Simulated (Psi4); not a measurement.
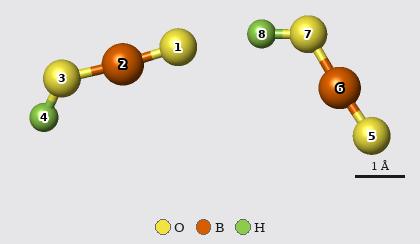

*The structure as given in the input (ball-and-stick view, seen on its broad side; atoms are numbered from 1 in the order of the input).*

Bond lengths as drawn: B–O 1.20 to 1.30 Å and H–O 0.95 to 0.97 Å.

Interaction calculation of B$_{2}$H$_{2}$O$_{4}$ (part 1 of 2)

System: B$_{2}$H$_{2}$O$_{4}$.
Method: SAPT2/cc-pVDZ, RHF (Psi4 1.11).

The geometry comes from this level: GFN2-xTB.

## Input file (input.in)
```
memory 1600 mb

molecule mol {
  0 1
  O      0.719990    -0.499460     0.166700
  B      1.820920    -0.188730    -0.197640
  O      3.042970     0.096830    -0.506380
  H      3.310140     0.589040    -1.277070
  --
  0 1
  O     -3.380850     1.164600     0.043530
  B     -2.644170     0.278490     0.382450
  O     -1.910970    -0.715430     0.776800
  H     -0.958030    -0.725350     0.611600
  units angstrom
  symmetry c1
  no_reorient
  no_com
}

set {
  basis         cc-pVDZ
  reference     rhf
  scf_type      df
  freeze_core   true
  basis_guess   true
  e_convergence 0.0001
  cachelevel    0
}

e_tot, wfn = energy("sapt2", return_wfn=True)
print_variables()
```

Machine: 1 thread of AMD EPYC (Zen 3), 24 GiB of memory available, shared host.

Run as:
```bash
psi4 input.in input.out -n 1
```

## What the program printed
```
Psi4 1.11 release

   => Loading Basis Set <=

    Name: CC-PVDZ
    Role: ORBITAL
    Keyword: BASIS

   => Loading Basis Set <=

    Name: CC-PVDZ
    Role: ORBITAL
    Keyword: BASIS

  //>>>>>>>>>>>>>>>>>>>>>>>>>>>>>>>>>>>//
  //              Dimer HF             //
  //<<<<<<<<<<<<<<<<<<<<<<<<<<<<<<<<<<<//

  //>>>>>>>>>>>>>>>>>>>>>>>>>>>>>>>>>>>//
  //      Guess SCF, pcseg-0 Basis     //
  //<<<<<<<<<<<<<<<<<<<<<<<<<<<<<<<<<<<//

   => Loading Basis Set <=

    Name: PCSEG-0
    Role: ORBITAL
    Keyword: BASIS

         ---------------------------------------------------------
                           SCF Castup computation
         ---------------------------------------------------------
                                   SCF
                              RHF Reference
                        1 Threads,   1525 MiB Core
         ---------------------------------------------------------

  ==> Geometry <==

    Molecular point group: c1
    Full point group: C1

    Geometry (in Angstrom), charge = 0, multiplicity = 1:

       Center              X                  Y                   Z               Mass
    ------------   -----------------  -----------------  -----------------  -----------------
         O            0.719990000000    -0.499460000000     0.166700000000    15.994914619570
         B            1.820920000000    -0.188730000000    -0.197640000000    11.009305360000
         O            3.042970000000     0.096830000000    -0.506380000000    15.994914619570
         H            3.310140000000     0.589040000000    -1.277070000000     1.007825032230
         O           -3.380850000000     1.164600000000     0.043530000000    15.994914619570
         B           -2.644170000000     0.278490000000     0.382450000000    11.009305360000
         O           -1.910970000000    -0.715430000000     0.776800000000    15.994914619570
         H           -0.958030000000    -0.725350000000     0.611600000000     1.007825032230

  Running in c1 symmetry.

  Rotational constants: A =      0.41814  B =      0.03136  C =      0.02921 [cm^-1]
  Rotational constants: A =  12535.60694  B =    940.21280  C =    875.57453 [MHz]
  Nuclear repulsion =  169.462087717786687

  Charge       = 0
  Multiplicity = 1
  Electrons    = 44
  Nalpha       = 22
  Nbeta        = 22

  ==> Algorithm <==

  SCF Algorithm Type is DF.
  DIIS enabled.
  MOM disabled.
  Fractional occupation disabled.
  Guess Type is SAD.
  Energy threshold   = 1.00e-04
  Density threshold  = 1.00e-08
  Integral threshold = 1.00e-12

  ==> Primary Basis <==

  Basis Set: PCSEG-0
    Blend: PCSEG-0
    Number of shells: 34
    Number of basis functions: 58
    Number of Cartesian functions: 58
    Spherical Harmonics?: true
    Max angular momentum: 1

   => Loading Basis Set <=

    Name: (PCSEG-0 AUX)
    Role: JKFIT
    Keyword: DF_BASIS_SCF

  ==> Integral Setup <==

  DFHelper Memory: AOs need 0.013 GiB; user supplied 1.118 GiB.
  SCF_SUBTYPE=INCORE selected. In-core MEM_DF algorithm will be used.
  Using in-core AOs.

  ==> MemDFJK: Density-Fitted J/K Matrices <==

    J tasked:                   Yes
    K tasked:                   Yes
    wK tasked:                   No
    Memory [MiB]:              1144
    Algorithm:                 Core
    Schwarz Cutoff:           1E-12
    Mask sparsity (%):      13.9715
    Fitting Condition:        1E-10

   => Auxiliary Basis Set <=

  Basis Set: (PCSEG-0 AUX)
    Blend: DEF2-UNIVERSAL-JKFIT
    Number of shells: 162
    Number of basis functions: 494
    Number of Cartesian functions: 590
    Spherical Harmonics?: true
    Max angular momentum: 4

  Minimum eigenvalue in the overlap matrix is 2.0180387133E-02.
  Reciprocal condition number of the overlap matrix is 5.2533625277E-03.
    Using symmetric orthogonalization.

  ==> Pre-Iterations <==

  SCF Guess: Superposition of Atomic Densities via on-the-fly atomic UHF (no occupation information).

   -------------------------
    Irrep   Nso     Nmo
   -------------------------
     A         58      58
   -------------------------
    Total      58      58
   -------------------------

  ==> Iterations <==

                           Total Energy        Delta E     RMS |[F,P]|

   @DF-RHF iter SAD:  -347.27151926526307   -3.47272e+02   0.00000e+00
   @DF-RHF iter   1:  -348.89305992862660   -1.62154e+00   1.37579e-02 DIIS/ADIIS
   @DF-RHF iter   2:  -349.02537909194029   -1.32319e-01   9.91760e-03 DIIS/ADIIS
   @DF-RHF iter   3:  -349.13664271842538   -1.11264e-01   1.03358e-03 DIIS/ADIIS
   @DF-RHF iter   4:  -349.13822505184220   -1.58233e-03   4.40209e-04 DIIS/ADIIS
   @DF-RHF iter   5:  -349.13851609448545   -2.91043e-04   6.17999e-05 DIIS
   @DF-RHF iter   6:  -349.13853122463627   -1.51302e-05   1.78153e-05 DIIS
   @DF-RHF iter   7:  -349.13853228735729   -1.06272e-06   9.87388e-06 DIIS
   @DF-RHF iter   8:  -349.13853252776431   -2.40407e-07   2.81426e-06 DIIS
   @DF-RHF iter   9:  -349.13853257333852   -4.55742e-08   8.19876e-07 DIIS
   @DF-RHF iter  10:  -349.13853257832534   -4.98682e-09   2.65952e-07 DIIS
   @DF-RHF iter  11:  -349.13853257864849   -3.23155e-10   1.05748e-07 DIIS
   @DF-RHF iter  12:  -349.13853257869141   -4.29168e-11   2.51597e-08 DIIS
   @DF-RHF iter  13:  -349.13853257869533   -3.92220e-12   4.67686e-09 DIIS
  Energy and wave function converged.

  ==> Post-Iterations <==

    Orbital Energies [Eh]
    ---------------------

    Doubly Occupied:

       1A    -20.676922     2A    -20.600270     3A    -20.582519
       4A    -20.512754     5A     -7.756507     6A     -7.661253
       7A     -1.482330     8A     -1.393629     9A     -1.380047
      10A     -1.296929    11A     -0.875701    12A     -0.786204
      13A     -0.684589    14A     -0.670994    15A     -0.662990
      16A     -0.597103    17A     -0.582950    18A     -0.568495
      19A     -0.553358    20A     -0.545987    21A     -0.464105
      22A     -0.455797

    Virtual:

      23A      0.095801    24A      0.163640    25A      0.184226
      26A      0.198534    27A      0.220652    28A      0.255886
      29A      0.272594    30A      0.369621    31A      0.453241
      32A      0.496307    33A      0.594282    34A      0.602548
      35A      0.626246    36A      0.681699    37A      0.690236
      38A      0.714919    39A      0.984574    40A      1.047385
      41A      1.249909    42A      1.291737    43A      1.509094
      44A      1.607612    45A      1.687890    46A      1.734161
      47A      1.768131    48A      1.776375    49A      1.804453
      50A      1.892189    51A      1.918353    52A      1.954882
      53A      2.005456    54A      2.011868    55A      2.035157
      56A      2.112134    57A      2.195831    58A      2.406338

    Final Occupation by Irrep:
              A
    DOCC [    22 ]
    NA   [    22 ]
    NB   [    22 ]

  @DF-RHF Final Energy:  -349.13853257869533

   => Energetics <=

    Nuclear Repulsion Energy =            169.4620877177866873
    One-Electron Energy =                -815.6183743875471919
    Two-Electron Energy =                 297.0177540910651146
    Total Energy =                       -349.1385325786953331

Computation Completed

  //>>>>>>>>>>>>>>>>>>>>>>>>>>>>>>>>>>>//
  //                SCF                //
  //<<<<<<<<<<<<<<<<<<<<<<<<<<<<<<<<<<<//

   => Loading Basis Set <=

    Name: CC-PVDZ
    Role: ORBITAL
    Keyword: BASIS

         ---------------------------------------------------------
                                   SCF
                              RHF Reference
                        1 Threads,   1525 MiB Core
         ---------------------------------------------------------

  ==> Primary Basis <==

  Basis Set: CC-PVDZ
    Blend: CC-PVDZ
    Number of shells: 42
    Number of basis functions: 94
    Number of Cartesian functions: 100
    Spherical Harmonics?: true
    Max angular momentum: 2

   => Loading Basis Set <=

    Name: (CC-PVDZ AUX)
    Role: JKFIT
    Keyword: DF_BASIS_SCF

  Computing basis projection from PCSEG-0 to CC-PVDZ

  ==> Integral Setup <==

  DFHelper Memory: AOs need 0.030 GiB; user supplied 1.118 GiB.
  SCF_SUBTYPE=INCORE selected. In-core MEM_DF algorithm will be used.
  Using in-core AOs.

  ==> MemDFJK: Density-Fitted J/K Matrices <==

    J tasked:                   Yes
    K tasked:                   Yes
    wK tasked:                   No
    Memory [MiB]:              1144
    Algorithm:                 Core
    Schwarz Cutoff:           1E-12
    Mask sparsity (%):      13.3545
    Fitting Condition:        1E-10

   => Auxiliary Basis Set <=

  Basis Set: (CC-PVDZ AUX)
    Blend: CC-PVDZ-JKFIT
    Number of shells: 162
    Number of basis functions: 466
    Number of Cartesian functions: 536
    Spherical Harmonics?: true
    Max angular momentum: 3

  Minimum eigenvalue in the overlap matrix is 1.1799826922E-02.
  Reciprocal condition number of the overlap matrix is 2.9047002846E-03.
    Using symmetric orthogonalization.

  ==> Pre-Iterations <==

  SCF Guess: Orbitals guess was supplied from a previous computation.

   -------------------------
    Irrep   Nso     Nmo
   -------------------------
     A         94      94
   -------------------------
    Total      94      94
   -------------------------

  ==> Iterations <==

                           Total Energy        Delta E     RMS |[F,P]|

   @DF-RHF iter   0:  -350.03719845673385   -3.50037e+02   7.58264e-03
   @DF-RHF iter   1:  -350.19910935856450   -1.61911e-01   1.16420e-03 DIIS/ADIIS
   @DF-RHF iter   2:  -350.20402068080227   -4.91132e-03   3.66742e-04 DIIS/ADIIS
   @DF-RHF iter   3:  -350.20443664721711   -4.15966e-04   1.23817e-04 DIIS/ADIIS
   @DF-RHF iter   4:  -350.20449374945053   -5.71022e-05   4.08528e-05 DIIS
   @DF-RHF iter   5:  -350.20450157773689   -7.82829e-06   1.00890e-05 DIIS
   @DF-RHF iter   6:  -350.20450218745754   -6.09721e-07   4.12560e-06 DIIS
   @DF-RHF iter   7:  -350.20450230830170   -1.20844e-07   7.82886e-07 DIIS
   @DF-RHF iter   8:  -350.20450231396893   -5.66723e-09   1.65279e-07 DIIS
   @DF-RHF iter   9:  -350.20450231425849   -2.89560e-10   6.70317e-08 DIIS
   @DF-RHF iter  10:  -350.20450231428526   -2.67733e-11   2.74070e-08 DIIS
   @DF-RHF iter  11:  -350.20450231429191   -6.65068e-12   5.14647e-09 DIIS
  Energy and wave function converged.

  ==> Post-Iterations <==

    Final Occupation by Irrep:
              A
    DOCC [    22 ]
    NA   [    22 ]
    NB   [    22 ]

  @DF-RHF Final Energy:  -350.20450231429191

   => Energetics <=

    Nuclear Repulsion Energy =            169.4620877177866873
    One-Electron Energy =                -818.1571098449816191
    Two-Electron Energy =                 298.4905198129030737
    Total Energy =                       -350.2045023142919149

Computation Completed

Properties will be evaluated at   0.000000,   0.000000,   0.000000 [a0]

Properties computed using the SCF density matrix

 Multipole Moments:

 ------------------------------------------------------------------------------------
     Multipole            Electronic (a.u.)      Nuclear  (a.u.)        Total (a.u.)
 ------------------------------------------------------------------------------------

 L = 1.  Multiply by 2.5417464519 to convert [e a0] to [Debye]
 Dipole X            :         29.6701475          -26.4467549            3.2233926
 Dipole Y            :         -1.4449601            1.2941033           -0.1508568
 Dipole Z            :         -8.6379163            7.7550203           -0.8828960
 Magnitude           :                                                    3.3455228

 ------------------------------------------------------------------------------------

	total time  =          2 seconds =       0.03 minutes

  //>>>>>>>>>>>>>>>>>>>>>>>>>>>>>>>>>>>//
  //            Monomer A HF           //
  //<<<<<<<<<<<<<<<<<<<<<<<<<<<<<<<<<<<//

  //>>>>>>>>>>>>>>>>>>>>>>>>>>>>>>>>>>>//
  //      Guess SCF, pcseg-0 Basis     //
  //<<<<<<<<<<<<<<<<<<<<<<<<<<<<<<<<<<<//

  ==> Geometry <==

    Molecular point group: c1
    Full point group: C1

    Geometry (in Angstrom), charge = 0, multiplicity = 1:

       Center              X                  Y                   Z               Mass
    ------------   -----------------  -----------------  -----------------  -----------------
         O            0.719990000000    -0.499460000000     0.166700000000    15.994914619570
         B            1.820920000000    -0.188730000000    -0.197640000000    11.009305360000
         O            3.042970000000     0.096830000000    -0.506380000000    15.994914619570
         H            3.310140000000     0.589040000000    -1.277070000000     1.007825032230
      Gh(O)          -3.380850000000     1.164600000000     0.043530000000    15.994914619570
      Gh(B)          -2.644170000000     0.278490000000     0.382450000000    11.009305360000
      Gh(O)          -1.910970000000    -0.715430000000     0.776800000000    15.994914619570
      Gh(H)          -0.958030000000    -0.725350000000     0.611600000000     1.007825032230

  Running in c1 symmetry.

  Rotational constants: A =      0.41814  B =      0.03136  C =      0.02921 [cm^-1]
  Rotational constants: A =  12535.60694  B =    940.21280  C =    875.57453 [MHz]
  Nuclear repulsion =   54.714222324859932

  Charge       = 0
  Multiplicity = 1
  Electrons    = 22
  Nalpha       = 11
  Nbeta        = 11

  ==> Iterations <==

                           Total Energy        Delta E     RMS |[F,P]|

   @DF-RHF iter SAD:  -173.59729381205494   -1.73597e+02   0.00000e+00
   @DF-RHF iter   1:  -174.41880522785834   -8.21511e-01   1.01489e-02 DIIS/ADIIS
   @DF-RHF iter   2:  -174.48414984103036   -6.53446e-02   7.92214e-03 DIIS/ADIIS
   @DF-RHF iter   3:  -174.55690747909739   -7.27576e-02   8.05265e-04 DIIS/ADIIS
   @DF-RHF iter   4:  -174.55780659497384   -8.99116e-04   3.10641e-04 DIIS/ADIIS
   @DF-RHF iter   5:  -174.55795158758465   -1.44993e-04   4.26626e-05 DIIS
   @DF-RHF iter   6:  -174.55795886543865   -7.27785e-06   1.08586e-05 DIIS
   @DF-RHF iter   7:  -174.55795954764093   -6.82202e-07   3.69608e-06 DIIS
   @DF-RHF iter   8:  -174.55795963303166   -8.53907e-08   1.03089e-06 DIIS
   @DF-RHF iter   9:  -174.55795964151810   -8.48644e-09   2.98589e-07 DIIS
   @DF-RHF iter  10:  -174.55795964212521   -6.07116e-10   5.90213e-08 DIIS
   @DF-RHF iter  11:  -174.55795964214821   -2.29932e-11   1.16119e-08 DIIS
   @DF-RHF iter  12:  -174.55795964214883   -6.25278e-13   1.96310e-09 DIIS
  Energy and wave function converged.

  ==> Post-Iterations <==

    Final Occupation by Irrep:
              A
    DOCC [    11 ]
    NA   [    11 ]
    NB   [    11 ]

  @DF-RHF Final Energy:  -174.55795964214883

   => Energetics <=

    Nuclear Repulsion Energy =             54.7142223248599322
    One-Electron Energy =                -347.7598697038157525
    Two-Electron Energy =                 118.4876877368070041
    Total Energy =                       -174.5579596421488304

Computation Completed

  //>>>>>>>>>>>>>>>>>>>>>>>>>>>>>>>>>>>//
  //                SCF                //
  //<<<<<<<<<<<<<<<<<<<<<<<<<<<<<<<<<<<//

  ==> Iterations <==

                           Total Energy        Delta E     RMS |[F,P]|

   @DF-RHF iter   0:  -175.00788197392990   -1.75008e+02   5.43436e-03
   @DF-RHF iter   1:  -175.09153758000491   -8.36556e-02   8.45632e-04 DIIS/ADIIS
   @DF-RHF iter   2:  -175.09410022134171   -2.56264e-03   2.80518e-04 DIIS/ADIIS
   @DF-RHF iter   3:  -175.09433860146396   -2.38380e-04   9.90757e-05 DIIS
   @DF-RHF iter   4:  -175.09437418357200   -3.55821e-05   3.06855e-05 DIIS
   @DF-RHF iter   5:  -175.09437867023996   -4.48667e-06   8.31281e-06 DIIS
   @DF-RHF iter   6:  -175.09437904550322   -3.75263e-07   2.93821e-06 DIIS
   @DF-RHF iter   7:  -175.09437911882225   -7.33190e-08   5.77278e-07 DIIS
   @DF-RHF iter   8:  -175.09437912237200   -3.54976e-09   1.30506e-07 DIIS
   @DF-RHF iter   9:  -175.09437912259855   -2.26549e-10   3.49765e-08 DIIS
   @DF-RHF iter  10:  -175.09437912261723   -1.86731e-11   7.93780e-09 DIIS
  Energy and wave function converged.

  ==> Post-Iterations <==

    Final Occupation by Irrep:
              A
    DOCC [    11 ]
    NA   [    11 ]
    NB   [    11 ]

  @DF-RHF Final Energy:  -175.09437912261723

   => Energetics <=
```

Cost: the Psi4 run behind this (8 atoms in its input) needed 9.9 s of wall time on one thread of AMD EPYC 7B13 (Zen 3). The machine was shared with other jobs, which can slow a run.
